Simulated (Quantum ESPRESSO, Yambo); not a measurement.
# BiSI (2H monolayer (Janus)): G0W0 with Yambo, start to end, part 3 of 3

How does a plane-wave GW calculation on BiSI (2H monolayer (Janus)) run from the first input to the gap?

Quantum ESPRESSO 7.5 and Yambo 5.3.0; PBE and many-body steps on it, plane waves. Known limits of the many-body steps: not at the basis limit; no spin-orbit coupling.

So far. Step 3 (Bands along the symmetry lines): The gap is 1.580 eV, −0.031 eV from the run before at this level. Step 4 (Empty states on the mesh, 6×6×1 mesh, 152 bands): On this mesh the gap is 1.580 eV.

## (6) Screening and self-energy, 6×6×1 mesh, 152 bands, screening to 108.8 eV

Now the one-shot GW correction: screening in the RPA, then the self-energy of the levels asked for.

This step: G0W0 on PBE, plane waves, norm-conserving pseudopotentials.

gw1.in

```
HF_and_locXC
gw0
dyson
ppa
em1d
rim_cut
rim_w
RandQpts= 3000000
RandGvec= 100 RL
CUTGeo= "slab z"
RandGvecW= 9 RL
EXXRLvcs= 76 Ry
VXCRLvcs= 304 Ry
Chimod= "HARTREE"
% BndsRnXp
 1 | 152 |
%
NGsBlkXp= 8 Ry
% LongDrXp
 1 | 1 | 0 |
%
% GbndRnge
 1 | 152 |
%
DysSolver= "n"
ExtendOut
PPAPntXp= 27.21138 eV
% QPkrange
 1 | 1 | 26 | 29 |
 4 | 4 | 26 | 29 |
%
```

Command:

```
> OMP_NUM_THREADS=1 mpirun -n 4 yambo -F gw1.in -J gw1 -C gw1 > gw1.log
```

What it wrote:

```text
 Yambo, version 5.3.0

 [02] CORE Variables Setup
 =========================

  [... cell, symmetries and grids as in the set-up ...]

  [02.05] Energies & Occupations
  ==============================

  [X] === General ===
  [X] Electronic Temperature                        :  0.000000  0.000000 [eV K]
  [X] Bosonic    Temperature                        :  0.000000  0.000000 [eV K]
  [X] Finite Temperature mode                       : no
  [X] El. density                                   :  0.23344E+24 [cm-3]
  [X] Fermi Level                                   : -0.427118 [eV]

  [X] === Gaps and Widths ===
  [X] Conduction Band Min                           :  1.580414 [eV]
  [X] Valence Band Max                              :  0.000000 [eV]
  [X] Filled Bands                                  :  27
  [X] Empty Bands                                   :   28  152
  [X] Direct Gap                                    :  2.181812 [eV]
  [X] Direct Gap localized at k                     :  1
  [X] Indirect Gap                                  :  1.580414 [eV]
  [X] Indirect Gap between kpts                     :   1   4
  [X] Last valence band width                       :  0.668044 [eV]
  [X] 1st conduction band width                     :  0.824479 [eV]

 [03] Transferred momenta grid and indexing
 ==========================================

 IBZ Q-points                                      :   7
 BZ  Q-points                                      :   36

 K/Q-points units:
 rlu = crystal or reduced units; cc = cartesian coordinates; iku = interal k-units

 Q [1]          [rlu]:  0.000000  0.000000  0.000000
 Q [2]          [rlu]:  0.15246E-16  0.16667       0.0000
 Q [3]          [rlu]:  0.30491E-16  0.33333       0.0000
 Q [4]          [rlu]: -0.45737E-16 -0.50000       0.0000
 Q [5]          [rlu]:  0.166667  0.166667  0.000000
 Q [6]          [rlu]:  0.166667  0.333333  0.000000
 Q [7]          [rlu]:  0.333333  0.333333  0.000000

 [04] Coloumb potential Random Integration (RIM)
 ===============================================

 Performing RIM of v_slab

  [04.01] RIM initialization
  ==========================

  * Diagonal components only detected *

  8 x (sBL volume)        :  0.035311 [a.u.]
  sBZ random points       :  3000000
  Points outside the sBZ  :  24001124
  RL volume               :  0.158901 [a.u.]
  Integrated volume       :  0.158894 [a.u.]

  [04.02] RIM integrals
  =====================

  Gamma point sphere radius             :  0.036772 [a.u.]
  Points outside the sphere             :  2398760
  [Int_sBZ(q=0) 1/q^2]*(Vol_sBZ)^(-1/3) =:  7.494561
                                 should be <:  7.795600

  Summary of Coulomb integrals for non-metallic bands |Q|[au] RIM/Bare

  Q [1] 0.100000E-4 0.961384 * Q [2] 0.156609 0.999992
  Q [5] 0.271255 1.025020 * Q [3] 0.313218 1.023837
  Q [6] 0.414349 1.017595 * Q [4] 0.469827 1.014691
  Q [7] 0.542510 1.011196
  Non-periodic chartesian directions : none
  Optical renormalization            :  30.23562 [au]
  Polarizability dimension           : length

 [05] Coloumb potential CutOffslab
 =================================

 Cut directionsZ
 Slab Cutoff:Z
 Symmetry test passed : yes

 [06] Dipoles
 ============

  [06.01] Setup: observables and procedures
  =========================================

  [WARNING] [x,Vnl] slows the Dipoles computation. To neglect it rename the ns.kb_pp file

 [07] Dynamic Dielectric Matrix (PPA)
 ====================================

 [WR./gw1//ndb.pp]---------------------------------------------------------------
  Brillouin Zone Q/K grids (IBZ/BZ)                :    7   36    7   36
  RL vectors                                       :  20705 [WF]
  Coulomb cutoff potential                         : slab z
  Electronic Temperature                           :  0.000000 [K]
  Bosonic    Temperature                           :  0.000000 [K]
  PPA    diel. fun.  energies                      : Perdew, Burke & Ernzerhof(X)+Perdew, Burke & Ernzerhof(C)
  wavefunctions                                    : Perdew, Burke & Ernzerhof(X)+Perdew, Burke & Ernzerhof(C)
  Global Gauge                                     : length
  X matrix size                                    :   627
  X band range                                     :    1  152
  X e/h energy range                               : -1.000000 -1.000000 [eV]
  X Time ordering                                  : R
  X Hxc Kernel                                     : HARTREE
  X Drude frequency                                :  0.000000  0.000000
  X poles                                          :  100.0000 [o/o]
  RL vectors in the sum                            :  20705
  [r,Vnl] included                                 : yes
  Field direction                                  :  0.707107E-5  0.707107E-5   0.00000
  BZ energy Double Grid                            : no
  BZ energy DbGd points                            : 0
  BZ Q point size factor                           : -1.000000
  X Optical Averaged directions                    : none

 [08] Local Exchange-Correlation + Non-Local Fock
 ================================================

 [VXC] Plane waves :  139871
 [EXS] Plane waves :  17543

 QP @ state[ 1 ] K range:  1  1
 QP @ state[ 1 ] b range:  26  29
 QP @ state[ 2 ] K range:   4   4
 QP @ state[ 2 ] b range:  26  29

 [xc] Functional : Perdew, Burke & Ernzerhof(X)+Perdew, Burke & Ernzerhof(C)
 [xc] LIBXC used to calculate xc functional
  PP Number of Atomic Species                      :  3
  NLCC RL compoments                               :  139871
  PP Number of Atomic Species                      :  3
  NLCC RL compoments                               :  139871

 [xc] E_xc :  -41.04024 [Ha]
      E_xc :  -82.08048 [Ry]

  Local XC kind (lXC) : Perdew, Burke & Ernzerhof(X)+Perdew, Burke & Ernzerhof(C)
  Non-Local XC kind (nlXC) : Hartree-Fock

  Corrections @ K [1] :  [eV]
 <26|nlXC|26> = -16.28474  0.65334E-17 <26|lXC|26> = -13.85787  0.56645E-15
 <27|nlXC|27> = -16.28476  0.88701E-17 <27|lXC|27> = -13.85787 -0.18882E-15
 <28|nlXC|28> = -8.282534  0.78076E-18 <28|lXC|28> = -11.61351  0.24825E-26
 <29|nlXC|29> = -8.422031 -0.62087E-18 <29|lXC|29> = -12.10563 -0.57427E-32

  Corrections @ K [4] :  [eV]
 <26|nlXC|26> = -15.81243  0.12264E-16 <26|lXC|26> = -12.98262 -0.47204E-16
 <27|nlXC|27> = -15.99573  0.10211E-17 <27|lXC|27> = -13.29089  0.59005E-16
 <28|nlXC|28> = -7.670685  0.16637E-17 <28|lXC|28> = -10.84741 -0.14161E-15
 <29|nlXC|29> = -7.741479  0.23009E-18 <29|lXC|29> = -11.52561 -0.37763E-15

 [09] Dyson equation: Newton solver
 ==================================

  [09.01] RIM-W interpolation
  ===========================

  [WARNING] RIM-W works only for 2D semiconductors with slab cutoff
  Found compatible q grid: 2D
  q_min[ 1 ]:  0.16667      0.25606E-11   0.0000     [rlu]
   0.166667  0.083333  0.000000 [iku]
  q_min[ 2 ]:  0.15246E-16  0.16667       0.0000     [rlu]
   0.15246E-16  0.16667       0.0000     [iku]
  G-vectors :   9
  G-vectors loaded:   63
  Number of interpolated frequencies:  2

  Evaluating coefficients q = 0
  Evaluating coefficients q = 0

  [09.02] RIM-W integrals
  =======================

  8 x (sBL volume)        :  0.035311 [a.u.]
  sBZ random points       :  3000000
  Points outside the sBZ  :  24001124
  RL volume               :  0.158901 [a.u.]
  Integrated volume       :  0.158894 [a.u.]

  [09.03] RIM integrals
  =====================

  Comparison between head Wc = W - v averages: < Wc > [au] RIM-W/RIM

   < -Wc [Q = 1] > 0.282658E-1 0.302365E-4 * < -Wc [Q = 2] > 0.005156 0.005003
   < -Wc [Q = 3] > 0.101187E-2 0.995752E-3 * < -Wc [Q = 4] > 0.350397E-3 0.346911E-3
   < -Wc [Q = 5] > 0.001450 0.001423 * < -Wc [Q = 6] > 0.494560E-3 0.489765E-3
   < -Wc [Q = 7] > 0.239279E-3 0.237896E-3

  Comparison between head Wc = W - v averages: < Wc > [au] RIM-W/RIM

   < -Wc [G = 1,G`=0] > 0.282658E-1 0.302365E-4 * < -Wc [G = 2,G`=0] >-0.001622 0.000000
   < -Wc [G = 3,G`=0] >-0.001622 0.000000 * < -Wc [G = 4,G`=0] >-0.366499E-4  0.00000
   < -Wc [G = 5,G`=0] >-0.366483E-4  0.00000 * < -Wc [G = 6,G`=0] > 0.141776E-3  0.00000
   < -Wc [G = 7,G`=0] > 0.141774E-3  0.00000 * < -Wc [G = 8,G`=0] >-0.143813E-4  0.00000
   < -Wc [G = 9,G`=0] >-0.143816E-4  0.00000

 [10] G0W0 (W PPA)
 =================

 [  GW  ] Bands range     :    1  152
 [GW/PPA] G damping       :  0.100000 [eV]

 QP @ state[ 1 ] K range:  1  1
 QP @ state[ 1 ] b range:  26  29
 QP @ state[ 2 ] K range:   4   4
 QP @ state[ 2 ] b range:  26  29

  Sc/G bands                                       :    1  152
  Sc/G damping                                     :  0.100000 ev
  Sc bands terminator                              : no
  Sx RL components                                 :  17543

  QP @ state[ 1 ] K range                          :  1  1
  QP @ state[ 1 ] b range                          :  26  29
  QP @ state[ 2 ] K range                          :   4   4
  QP @ state[ 2 ] b range                          :  26  29
  GF energies kind                                 : Perdew, Burke & Ernzerhof(X)+Perdew, Burke & Ernzerhof(C)
  GF WF`s kind                                     : Perdew, Burke & Ernzerhof(X)+Perdew, Burke & Ernzerhof(C)
  Xs energies kind                                 : Perdew, Burke & Ernzerhof(X)+Perdew, Burke & Ernzerhof(C)
  Xs WF`s kind                                     : Perdew, Burke & Ernzerhof(X)+Perdew, Burke & Ernzerhof(C)

 [14] Game Over & Game summary
```

This step gave:

| Quantity | Value |
| --- | --- |
| G0W0 gap on the points computed | 2.665 eV |
| starting gap on the mesh | 1.580 eV |
| k of the valence top | 0, 0, 0 |
| k of the conduction bottom | 0, -0.5, 0 |
| least direct G0W0 gap on the computed points | 3.381 eV |
| Z at the valence top | 0.7652 |
| Z at the conduction bottom | 0.7825 |

The gap on the mesh goes from 1.58 eV to 2.66 eV, a correction of +1.08 eV. The start differs from the 1.61 eV found before because the two sample other k points.

Limits: finite bands, cutoff and mesh; no spin-orbit coupling. v1 is the top filled band, c1 the lowest empty one. Levels before and after the correction, in eV, zero at the valence-band top of each column:

|  | conduction bottom | valence top |
| --- | --- | --- |
| Kohn-Sham | 1.58 | 0.00 |
| G0W0 | 2.66 | 0.00 |

|  | level | energy (eV) |
| --- | --- | --- |
| Kohn-Sham | Γ v2-v1 | 0.000 |
| Kohn-Sham | Γ c1 | 2.182 |
| Kohn-Sham | Γ c2 | 2.571 |
| Kohn-Sham | (0 -0.5 0) v2 | -0.707 |
| Kohn-Sham | (0 -0.5 0) v1 | -0.630 |
| Kohn-Sham | (0 -0.5 0) c1 | 1.580 |
| Kohn-Sham | (0 -0.5 0) c2 | 3.254 |
| G0W0 | Γ v2-v1 | 0.000 |
| G0W0 | Γ c1 | 3.393 |
| G0W0 | Γ c2 | 3.871 |
| G0W0 | (0 -0.5 0) v2 | -0.823 |
| G0W0 | (0 -0.5 0) v1 | -0.717 |
| G0W0 | (0 -0.5 0) c1 | 2.665 |
| G0W0 | (0 -0.5 0) c2 | 4.522 |

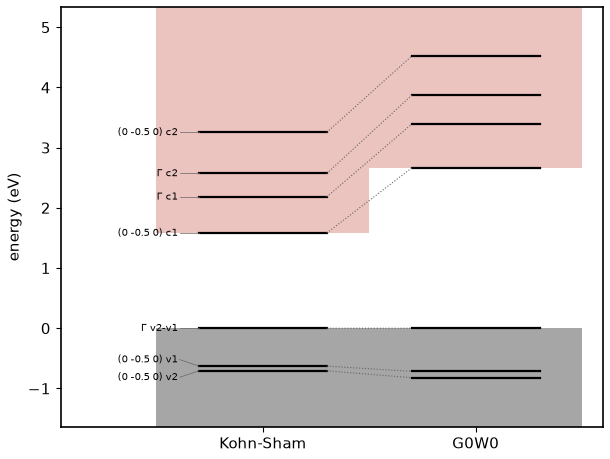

Levels before and after the correction. Shaded: valence and conduction bands.

## (7) Where the time went

Times are wall times on the hardware named with each run, good to a factor of about two.

| step | time | memory (GiB) |
| --- | --- | --- |
| ground state | 41 s | 0.79 |
| bands along the symmetry lines | 22 s | 0.6 |
| empty states on the mesh | 85 s | 1.3 |

## (8) Outcome

- PBE gap: 1.58 eV, indirect
- G0W0 gap on the mesh: 2.66 eV
- GW settings: 6×6×1 mesh, 152 bands, screening to 108.8 eV, Godby-Needs plasmon pole
- known limits: not at the basis limit; no spin-orbit coupling

G0W0 moves the gap on the mesh from 1.58 eV to 2.66 eV (+1.08 eV), with Z of 0.77 and 0.78 at the edges. Only 2 of the mesh's irreducible points were corrected, so a valley elsewhere could overtake. The dearest step here is «screening and self-energy». Bands and cutoff are finite, so the gap is not at the basis limit. The miss can reach some tenths of an eV and take either sign; the mesh is an error of its own. In the G0W0 run levels were corrected at 2 k points alone, so a gap called «on the mesh» is the least over those, and an edge elsewhere would be missed. Where an edge is built on 6p states of lead, bismuth or thallium, scalar-relativistic gaps usually stand too wide, by a few tenths to over one eV. The many-body steps are scalar-relativistic: spin-orbit coupling is not in them.

[Paths, hosts, dates, memory and timing lines, banners, echoed tables and standing remarks are left out of the program output.]

[Logs are printed without paths, hosts, clocks, repeated set-up lines and the standing remarks that a program may print on its own settings, such as how far it seeks lower states.]

[Runs of the session that timed out or met a known fault of the program may be left out.]

[Hosts, paths, dates, database ids (printed as entryN), source tags and the programs' standing remarks are cut or masked in the printed files.]
